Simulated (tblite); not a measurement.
**C2H5NSeSi (SMILES C[SiH2][Se]C#N) at GFN2-xTB**

What is the energy change on altering one bond length of C2H5NSeSi at GFN2-xTB? The job is set up through a Python script.

The results are computed with tblite 0.8.0.

7 further runs of the same task are left out: 7 set aside as unsound or not needed.

## 1. The system as given

C2H5NSeSi has 10 atoms, charge 0, and is taken as a singlet. As SMILES, `C[SiH2][Se]C#N`. The shape comes from a force field and isn't a relaxed structure. This is one conformer, not always the lowest.

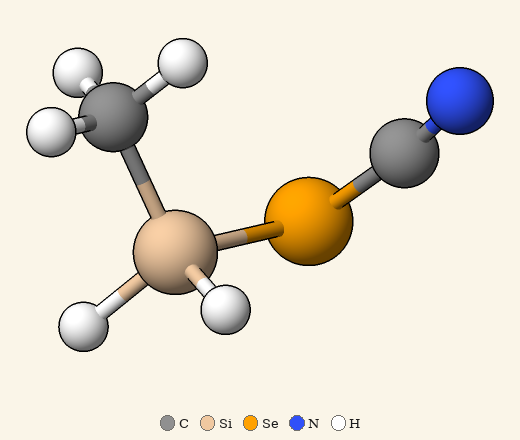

Viewed from a chosen angle; carbon grey, silicon light orange, selenium orange, nitrogen blue, hydrogen white.

## 2. Energy and one-electron properties at GFN2-xTB

molecule.xyz

```xyz
10

C     -1.033100    -0.598400     0.650400
Si     0.687900     0.018000     0.745500
Se     1.754900    -0.500800    -1.199000
C      0.779300     0.716000    -2.164300
N      0.045000     1.436300    -2.774700
H     -1.105000    -1.633700     0.467800
H     -1.561100    -0.035900    -0.199200
H     -1.566400    -0.297100     1.580100
H      1.354300    -0.633200     1.918800
H      0.727300     1.477500     0.977700
```

run.py

```python
import json
import numpy as np
from tblite.interface import Calculator
from tblite.interface import symbols_to_numbers

symbols = list(map(str, np.loadtxt("molecule.xyz", skiprows=2, usecols=0, dtype=str, ndmin=1)))
numbers = np.array(symbols_to_numbers(symbols))
positions = np.loadtxt("molecule.xyz", skiprows=2, usecols=(1, 2, 3), ndmin=2) / 0.529177210903

calc = Calculator("GFN2-xTB", numbers, positions, charge=0, uhf=0)
calc.add("bond-orders")
calc.add("molecular-multipoles")
res = calc.singlepoint()

thr = 0.2
print(f"total energy: {res.get('energy') * 627.5095:.8f} kcal/mol")
eps = np.atleast_2d(res.get("orbital-energies")) * 27.211386
occ = np.atleast_2d(res.get("orbital-occupations"))
filled = occ.sum(axis=0) if eps.shape[0] == 1 else occ[0]
homo = np.nonzero(filled > 0.5)[0].max()
print("  MO   occupation   energy/eV")
for i in range(max(0, homo - 4), min(eps.shape[1], homo + 5)):
    print(f"{i + 1:4d} {filled[i]:10.4f} {eps[0, i]:12.4f}")
mu = res.get("dipole") * 2.541746
print(f"dipole: {np.linalg.norm(mu):.4f} D, components " + " ".join(f"{c:.4f}" for c in mu))
q = res.get("charges")
print("atom     charge    atomic energy/Eh")
for i, (s, e) in enumerate(zip(symbols, res.get("energies"))):
    print(f"{s:<2}{i + 1:<3} {q[i]:9.4f} {e:14.6f}")
bo = res.get("bond-orders")
bo = bo[..., 0] if bo.ndim == 3 else bo
print("Bond orders above {}:".format(thr))
for i in range(len(symbols)):
    for k in range(i):
        if bo[i, k] > thr:
            print(f"  {symbols[k]}{k + 1}-{symbols[i]}{i + 1}  {bo[i, k]:.3f}")
print("traceless quadrupole (xx xy yy xz yz zz, e bohr^2):", np.round(res.get("quadrupole"), 4))
out = {k: np.asarray(res.get(k)).tolist() for k in ("energy", "gradient", "charges", "dipole", "orbital-energies", "orbital-occupations", "bond-orders", "energies", "quadrupole")}
out.update(symbols=symbols, positions=(positions * 0.529177210903).tolist())
json.dump(out, open("results.json", "w"))
```

Started as:

```sh
$ python run.py
```

Log:

```text
------------------------------------------------------------
  cycle        total energy    energy error   density error
------------------------------------------------------------
      1     -14.29799839453  -1.4467658E+01   3.3618977E-01
      2     -14.44201112573  -1.4401273E-01   1.8648297E-01
      3     -14.54212920980  -1.0011808E-01   1.2368138E-01
      4     -14.60505003033  -6.2920821E-02   6.4282758E-02
      5     -14.61591478167  -1.0864751E-02   2.3170613E-02
      6     -14.61520978689   7.0499478E-04   2.1801604E-02
      7     -14.61674925221  -1.5394653E-03   4.0877938E-03
      8     -14.61674763654   1.6156760E-06   2.1678554E-03
      9     -14.61674869772  -1.0611772E-06   1.5119497E-03
     10     -14.61675352534  -4.8276266E-06   4.4549292E-04
     11     -14.61675367957  -1.5422788E-07   1.6506783E-04
     12     -14.61675371862  -3.9051999E-08   2.3630834E-05
     13     -14.61675371869  -6.3669958E-11   1.9944314E-05
------------------------------------------------------------

 total:                                   0.008 sec
total energy: -9172.15181764 kcal/mol
  MO   occupation   energy/eV
  10     2.0000     -12.4633
  11     2.0000     -12.2186
  12     2.0000     -11.8371
  13     2.0000     -11.5495
  14     2.0000     -10.7619
  15     0.0000      -6.9529
  16     0.0000      -6.7002
  17     0.0000      -6.2634
  18     0.0000      -5.4977
dipole: 4.4398 D, components -0.1084 -1.8020 4.0562
atom     charge    atomic energy/Eh
C 1     -0.1994      -2.171768
Si2      0.5030      -1.651384
Se3     -0.2167      -3.352439
C 4      0.1167      -2.059966
N 5     -0.2324      -2.929486
H 6      0.0675      -0.485549
H 7      0.0516      -0.486757
H 8      0.0415      -0.493195
H 9     -0.0756      -0.495876
H 10    -0.0561      -0.490333
Bond orders above 0.2:
  C1-Si2  0.947
  Si2-Se3  0.848
  Se3-C4  1.164
  Se3-N5  0.234
  C4-N5  2.740
  C1-H6  0.975
  C1-H7  0.968
  C1-H8  0.984
  Si2-H9  0.870
  Si2-H10  0.871
traceless quadrupole (xx xy yy xz yz zz, e bohr^2): [ 4.5583  2.1587  1.9224  0.8672 10.6299 -6.4807]
```

It took 0.18 s on 1 thread of Intel Xeon Platinum 8259CL at 2.50GHz (Skylake/Cascade Lake), shared host.

Atomic charges (e):

```
atom  Mulliken
  C1    -0.199
 Si2    +0.503
 Se3    -0.217
  C4    +0.117
  N5    -0.232
  H6    +0.068
  H7    +0.052
  H8    +0.042
  H9    -0.076
 H10    -0.056
```

## 3. The distorted shape: the response to a field at GFN2-xTB

job.py

```python
import json
import numpy as np
from tblite.interface import Calculator
from tblite.library import ffi

symbols = ["C", "Si", "Se", "C", "N", "H", "H", "H", "H", "H"]
numbers = np.array([6, 14, 34, 6, 7, 1, 1, 1, 1, 1])
positions = np.array([
    [-1.033100, -0.598400, 0.650400],
    [0.687900, 0.018000, 0.745500],
    [1.754900, -0.500800, -1.199000],
    [0.779300, 0.716000, -2.164300],
    [0.045000, 1.436300, -2.774700],
    [-1.119347, -1.840286, 0.431364],
    [-1.561100, -0.035900, -0.199200],
    [-1.566400, -0.297100, 1.580100],
    [1.354300, -0.633200, 1.918800],
    [0.727300, 1.477500, 0.977700],
]) / 0.529177210903  # angstrom to bohr

def dipole(field):
    xtb = Calculator("GFN2-xTB", numbers, positions, charge=0, uhf=0)
    xtb.set("verbosity", 0)
    xtb.set("accuracy", 0.01)
    xtb.add("electric-field", ffi.new("double[3]", list(field)))
    return xtb.singlepoint()

F = 0.0005  # field step, atomic units
sp = dipole([0.0, 0.0, 0.0])
alpha = np.array([(dipole(F * v).get('dipole') - dipole(-F * v).get('dipole')) / (2 * F) for v in np.eye(3)])
print(f"E = {sp.get('energy'):.8f} Eh")
print("polarizability tensor (bohr^3)")
for row in alpha:
    print("".join(f"{v:12.4f}" for v in row))
w = np.linalg.eigvalsh((alpha + alpha.T) / 2)
print("principal values", np.round(w, 3), " isotropic %.3f" % w.mean())
out = {k: np.asarray(sp.get(k)).tolist() for k in ("energy", "gradient", "charges", "dipole", "orbital-energies", "orbital-occupations")}
out.update(symbols=symbols, positions=(positions * 0.529177210903).tolist(), alpha=alpha.tolist())
json.dump(out, open("results.json", "w"))
```

Started as:

```sh
$ python job.py
```

Log:

```text
E = -14.60359854 Eh
polarizability tensor (bohr^3)
     79.7848    -12.8095     -3.5166
    -12.8094     78.2728     -9.0906
     -3.5167     -9.0905    102.1883
principal values [ 64.034  90.931 105.281]  isotropic 86.749
```

It took 0.22 s on 1 thread of Intel Xeon Platinum 8259CL at 2.50GHz (Skylake/Cascade Lake), shared host.

## 4. Outcome

Level: GFN2-xTB.

```
                                                         quantity         value
                                        first shape: total energy  -14.61675 Eh
                                       first shape: dipole moment        4.44 D
                                         first shape: HOMO energy     -10.76 eV
                                         first shape: LUMO energy      -6.95 eV
                                       first shape: HOMO–LUMO gap       3.81 eV
                            first shape: largest force on an atom    5.181 eV/Å
                                    distorted shape: total energy  -14.60360 Eh
                                   distorted shape: dipole moment        4.46 D
                                     distorted shape: HOMO energy     -10.74 eV
                                     distorted shape: LUMO energy      -6.94 eV
                                   distorted shape: HOMO–LUMO gap       3.80 eV
                        distorted shape: largest force on an atom    5.170 eV/Å
                      distorted shape: mean static polarisability    86.7 bohr³
energy change with the C1–H6 bond stretched from 1.054 to 1.264 Å      0.358 eV
```

What this shows: With the C1–H6 bond stretched from 1.054 to 1.264 Å the energy rises by 0.36 eV (34.5 kJ/mol). The first shape isn't relaxed at this level, so the change isn't measured from a minimum. The largest force (first shape) is 5.18 eV/Å: the shape isn't a stationary point for this species at this level. Mulliken charges (first shape) run from -0.23 on N5 to +0.50 on Si2.
